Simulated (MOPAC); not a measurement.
**AM1 run of CHBrCl (SMILES Cl[CH]Br)**

What is the adiabatic ionisation energy of CHBrCl at AM1? 

The results are computed with MOPAC 23.2.5.

10 further runs of the same task are left out: 1 that didn't finish, 9 set aside as unsound or not needed.

### Step 1. The structure to begin with

CHBrCl: 4 atoms, total charge 0, spin state doublet. As SMILES, `Cl[CH]Br`. All atoms were displaced at random from a relaxed shape. The run starts from this shape.

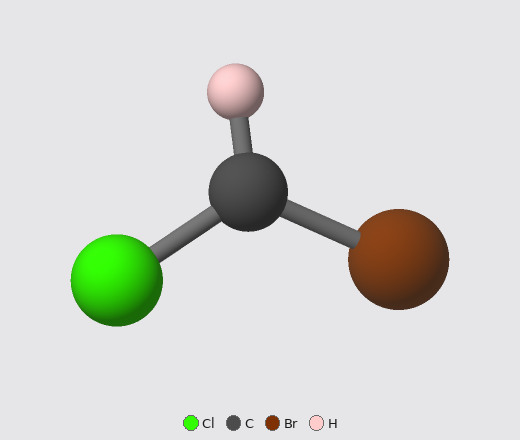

The structure, seen from a chosen angle (chlorine green, carbon dark grey, bromine brown, hydrogen pink).

### Step 2. A geometry optimisation at AM1

run.mop reads:

```
AM1 GNORM=0.02 CYCLES=300 MULLIK DISP GRADIENTS UHF AUX(PRECISION=9) THREADS=1
CHBrCl charge 0

Cl    -1.456933     0.212803    -0.650460
C      0.046904     0.169313     0.082360
Br     0.778601    -1.398917     0.695007
H      0.733845     0.950896    -0.169112
```

Launch:

```console
mopac run.mop
```

run.out:

```text
MOPAC v23.2.5
AM1 CALCULATION RESULTS
[...]
 *  GNORM      - EXIT WHEN GRADIENT NORM DROPS BELOW 0.020
[...]
           Empirical Formula: C H Cl Br  =     4 atoms
      MOLECULAR POINT GROUP   :   C1
[...]
 CYCLE:     1 TIME:   0.004 TIME LEFT:  2.00D  GRAD.:    39.025 HEAT:  14.86334
[...]
 CYCLE:    14 TIME:   0.000 TIME LEFT:  2.00D  GRAD.:     0.017 HEAT:  12.97919
[...]
     SCF FIELD WAS ACHIEVED
[...]
                              SUM =         12.97919 KCAL/MOL = FINAL HEAT OF FORMATION
          TOTAL ENERGY            =       -868.24856 EV
          ELECTRONIC ENERGY       =      -1612.64590 EV
          CORE-CORE REPULSION     =        744.39734 EV
          COSMO AREA              =         99.95 SQUARE ANGSTROMS
          COSMO VOLUME            =         84.62 CUBIC ANGSTROMS
          GRADIENT NORM           =          0.01715          =       0.00858 PER ATOM
          IONIZATION POTENTIAL    =          9.660402 EV
          ALPHA SOMO LUMO (EV)    =         -9.660 -0.067
          BETA  SOMO LUMO (EV)    =        -11.460  0.021
          NO. OF ALPHA ELECTRONS  =         10
          NO. OF BETA  ELECTRONS  =          9
          MOLECULAR WEIGHT        =        128.3759         POINT GROUP:  Cs
[...]
                             CARTESIAN COORDINATES
   1   Cl       -1.454739368     0.218594834    -0.629528747
   2    C        0.073203223     0.122550872    -0.012446954
   3   Br        0.772590320    -1.393012818     0.703741371
   4    H        0.683565763     1.025402372    -0.043740283
           Empirical Formula: C H Cl Br  =     4 atoms
      MOLECULAR POINT GROUP   :   Cs
[...]
              NET ATOMIC CHARGES AND DIPOLE CONTRIBUTIONS
  ATOM NO.   TYPE          CHARGE      No. of ELECS.   s-Pop       p-Pop
    1         Cl           0.058073        6.9419     1.97865     4.96327
    2          C          -0.348291        4.3483     1.29981     3.04848
    3         Br           0.115136        6.8849     1.96116     4.92370
    4          H           0.175081        0.8249     0.82492
 DIPOLE           X         Y         Z       TOTAL
 POINT-CHG.     0.474    -0.052     0.198     0.516
 HYBRID        -0.211     0.518    -0.234     0.607
 SUM            0.263     0.466    -0.037     0.536
[...]
                    (S**2)  =    0.760414
[...]
 * JOB ENDED NORMALLY *
[...]
```

Wall time 0.06 s (1 thread of Intel Xeon 6975P-C (Granite Rapids), shared host).

The path in brief:

```tsv
step	energy from the first frame kept (eV)	largest force (eV/Å)
0	0.0000	1.3227
1	-0.0142	1.8638
2	-0.0604	0.6748
3	-0.0693	0.4295
4	-0.0765	0.1971
5	-0.0791	0.1373
6	-0.0812	0.1118
7	-0.0816	0.0468
8	-0.0817	0.0136
9	-0.0817	0.0061
10	-0.0817	0.0072
11	-0.0817	0.0040
12	-0.0817	0.0031
13	-0.0817	0.0005
```

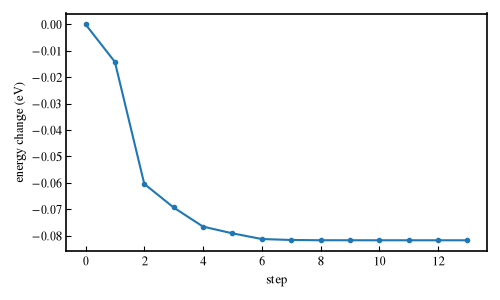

Energy along the run.

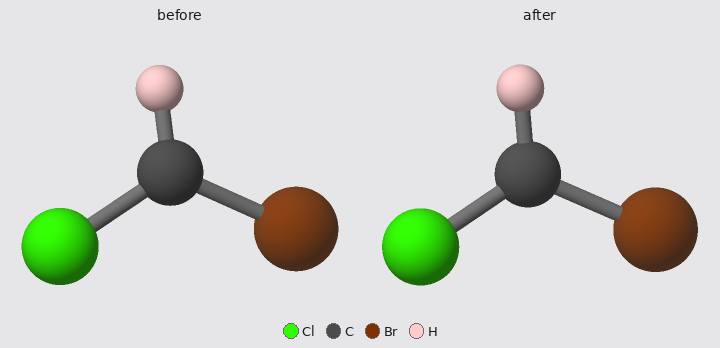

Before and after, at one scale.

After the run. Bond lengths: Cl1–C2 1.651 Å, C2–Br3 1.816 Å, C2–H4 1.090 Å. Angles: Cl1–C2–Br3 123.5°, Cl1–C2–H4 117.3°, Br3–C2–H4 119.1°.

### Step 3. The singlet cation: a structure relaxation at AM1

job.mop reads:

```
AM1 DISP GNORM=0.05 CYCLES=300 CHARGE=1 AUX(PRECISION=9) THREADS=1
optimise of CHBrCl

Cl    -1.454739 +1     0.218595 +1    -0.629529 +1
C      0.073203 +1     0.122551 +1    -0.012447 +1
Br     0.772590 +1    -1.393013 +1     0.703741 +1
H      0.683566 +1     1.025402 +1    -0.043740 +1
```

Launch:

```console
mopac job.mop
```

job.out:

```text
MOPAC v23.2.5
AM1 CALCULATION RESULTS

 *  AM1        - The AM1 Hamiltonian to be used
 *
 *
 *
 *                 CHARGE ON SYSTEM = +1
 *
 *
 *
 *  THREADS=1  - MULTI-THREADING NOT USED
 *  CYCLES=    - DO A MAXIMUM OF 300 STEPS
 *  GNORM      - EXIT WHEN GRADIENT NORM DROPS BELOW 0.050
 *  AUX        - OUTPUT AUXILIARY INFORMATION
 *  DISP       - PRINT DISPERSION AND HYDROGEN BOND ENERGIES
AM1 DISP GNORM=0.05 CYCLES=300 CHARGE=1 AUX(PRECISION=9) THREADS=1
 optimise of CHBrCl

   ATOM   CHEMICAL          X               Y               Z
  NUMBER   SYMBOL      (ANGSTROMS)     (ANGSTROMS)     (ANGSTROMS)

     1      Cl         -1.45473900  *   0.21859500  *  -0.62952900  *
     2       C          0.07320300  *   0.12255100  *  -0.01244700  *
     3      Br          0.77259000  *  -1.39301300  *   0.70374100  *
     4       H          0.68356600  *   1.02540200  *  -0.04374000  *

          CARTESIAN COORDINATES

    NO.       ATOM           X           Y           Z

     1        Cl         -1.4547      0.2186     -0.6295
     2         C          0.0732      0.1226     -0.0124
     3        Br          0.7726     -1.3930      0.7037
     4         H          0.6836      1.0254     -0.0437

           Empirical Formula: C H Cl Br  =     4 atoms

      MOLECULAR POINT GROUP   :   Cs

      RHF CALCULATION, NO. OF DOUBLY OCCUPIED LEVELS = 9

          Geometry optimization using EF

          DIAGONAL MATRIX USED AS START HESSIAN

 CYCLE:     1 TIME:   0.004 TIME LEFT:  2.00D  GRAD.:    66.441 HEAT:  227.3881
 CYCLE:     2 TIME:   0.000 TIME LEFT:  2.00D  GRAD.:    16.804 HEAT:  226.0997
 CYCLE:     3 TIME:   0.000 TIME LEFT:  2.00D  GRAD.:     7.105 HEAT:  225.9547
 CYCLE:     4 TIME:   0.004 TIME LEFT:  2.00D  GRAD.:     8.757 HEAT:  225.9222
 CYCLE:     5 TIME:   0.000 TIME LEFT:  2.00D  GRAD.:     3.907 HEAT:  225.8814
 CYCLE:     6 TIME:   0.004 TIME LEFT:  2.00D  GRAD.:     0.709 HEAT:  225.8655
 CYCLE:     7 TIME:   0.000 TIME LEFT:  2.00D  GRAD.:     0.158 HEAT:  225.8652
 CYCLE:     8 TIME:   0.004 TIME LEFT:  2.00D  GRAD.:     0.078 HEAT:  225.8652
 CYCLE:     9 TIME:   0.000 TIME LEFT:  2.00D  GRAD.:     0.065 HEAT:  225.8652
 CYCLE:    10 TIME:   0.000 TIME LEFT:  2.00D  GRAD.:     0.024 HEAT:  225.8652

     GRADIENT =  0.02353 IS LESS THAN CUTOFF =  0.05000

 -------------------------------------------------------------------------------
 AM1 DISP GNORM=0.05 CYCLES=300 CHARGE=1 AUX(PRECISION=9) THREADS=1
 optimise of CHBrCl

     GEOMETRY OPTIMISED USING EIGENVECTOR FOLLOWING (EF).
     SCF FIELD WAS ACHIEVED

                              AM1 CALCULATION

          FINAL HEAT OF FORMATION =        225.86520 KCAL/MOL =     945.02001 KJ/MOL

          TOTAL ENERGY            =     -19809.40143 KCAL/MOL = ELECTRONIC ENERGY + CORE-CORE REPULSION
          ENERGY OF ATOMS         =      20035.26663 KCAL/MOL
                              SUM =        225.86520 KCAL/MOL
          DISPERSION ENERGY       =          0.00000 KCAL/MOL
                              SUM =        225.86520 KCAL/MOL = FINAL HEAT OF FORMATION

          TOTAL ENERGY            =       -859.01695 EV
          ELECTRONIC ENERGY       =      -1611.69969 EV
          CORE-CORE REPULSION     =        752.68275 EV
          COSMO AREA              =         99.48 SQUARE ANGSTROMS
          COSMO VOLUME            =         84.10 CUBIC ANGSTROMS

          GRADIENT NORM           =          0.02353          =       0.01176 PER ATOM
          IONIZATION POTENTIAL    =         17.955615 EV
          HOMO LUMO ENERGIES (EV) =        -17.956 -8.691
          NO. OF FILLED LEVELS    =          9
          MOLECULAR WEIGHT        =        128.3759         POINT GROUP:  Cs

          MOLECULAR DIMENSIONS (Angstroms)

            Atom       Atom       Distance
           Br     3   Cl     1     3.04505
            H     4   Cl     1     1.86699
            H     4    C     2     0.00004

          SCF CALCULATIONS        =         12

          WALL-CLOCK TIME         =      0.023 SECONDS
          COMPUTATION TIME        =      0.012 SECONDS

   ATOM   CHEMICAL          X               Y               Z
  NUMBER   SYMBOL      (ANGSTROMS)     (ANGSTROMS)     (ANGSTROMS)

     1      Cl         -1.43802475  *   0.23035608  *  -0.62657223  *
     2       C          0.03563524  *   0.08213212  *  -0.01504073  *
     3      Br          0.77685806  *  -1.38236081  *   0.70224641  *
     4       H          0.67612108  *   1.00033287  *  -0.03901485  *

                             CARTESIAN COORDINATES

   1   Cl       -1.438024749     0.230356085    -0.626572233
   2    C        0.035635236     0.082132116    -0.015040733
   3   Br        0.776858058    -1.382360811     0.702246408
   4    H        0.676121077     1.000332868    -0.039014846

           Empirical Formula: C H Cl Br  =     4 atoms

      MOLECULAR POINT GROUP   :   Cs

                  EIGENVALUES
 -46.62349 -41.22631 -33.59187 -24.00921 -23.32585 -21.28486 -18.64339 -18.18787
 -17.95562  -8.69092  -6.97127  -5.73992  -3.42268

              NET ATOMIC CHARGES AND DIPOLE CONTRIBUTIONS

  ATOM NO.   TYPE          CHARGE      No. of ELECS.   s-Pop       p-Pop
    1         Cl           0.383127        6.6169     1.98024     4.63663
    2          C          -0.060863        4.0609     1.34943     2.71143
    3         Br           0.430996        6.5690     1.97028     4.59872
    4          H           0.246741        0.7533     0.75326
 DIPOLE           X         Y         Z       TOTAL
 POINT-CHG.    -0.704     2.476    -1.001     2.762
 HYBRID        -0.198     0.491    -0.221     0.574
 SUM           -0.902     2.968    -1.222     3.334

          ATOMIC ORBITAL ELECTRON POPULATIONS

     Atom    s        px        py        pz
    1 Cl   1.98024   1.09622   1.94501   1.59540
    2  C   1.34943   0.97401   1.07897   0.65845
    3 Br   1.97028   1.74538   1.25273   1.60062
    4  H   0.75326

 *                    *
 * JOB ENDED NORMALLY *
 *                    *

 TOTAL JOB TIME:             0.03 SECONDS

 == MOPAC DONE ==
```

Wall time 0.06 s (1 thread of Intel Xeon 6975P-C (Granite Rapids), shared host).

Steps, from the record of the run:

```tsv
step	energy from the first frame kept (eV)	largest force (eV/Å)
0	0.0000	2.1967
1	-0.0559	0.6087
2	-0.0622	0.2109
3	-0.0636	0.3032
4	-0.0653	0.1373
5	-0.0660	0.0252
6	-0.0660	0.0057
7	-0.0660	0.0020
8	-0.0660	0.0019
9	-0.0660	0.0006
```

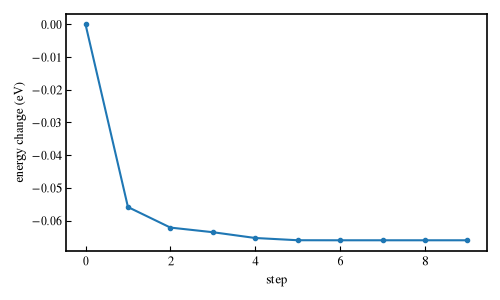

Energy along the run.

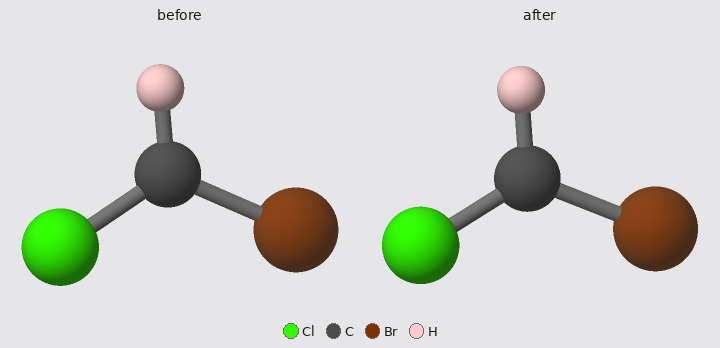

Before and after, at one scale.

After the run. Bond lengths: Cl1–C2 1.602 Å, C2–Br3 1.791 Å, C2–H4 1.120 Å. Angles: Cl1–C2–Br3 127.5°, Cl1–C2–H4 116.2°, Br3–C2–H4 116.3°.

### Step 4. Outcome

At AM1:

| quantity | value |
| --- | --- |
| run 1, AM1: total energy at the end | -31.90755 Eh |
| run 1, AM1: dipole moment | 0.54 D |
| run 1, AM1: HOMO energy (over α and β) | -9.66 eV |
| run 1, AM1: LUMO energy (over α and β) | -0.07 eV |
| run 1, AM1: heat of formation | 13.0 kcal/mol |
| run 1, AM1: ⟨S²⟩ | 0.760 |
| singlet cation: total energy at the end | -31.56829 Eh |
| singlet cation: HOMO energy | -17.96 eV |
| singlet cation: LUMO energy | -8.69 eV |
| singlet cation: HOMO–LUMO gap | 9.26 eV |
| singlet cation: heat of formation | 225.9 kcal/mol |
| adiabatic ionisation energy (to the singlet cation, no zero-point term) | 9.232 eV |

The adiabatic ionisation energy (to the singlet cation, no zero-point term) is 9.23 eV (891 kJ/mol). The optimisation (run 1, AM1) took 13 steps and changed the energy by -0.082 eV. The optimisation (singlet cation) took 9 steps and changed the energy by -0.066 eV.
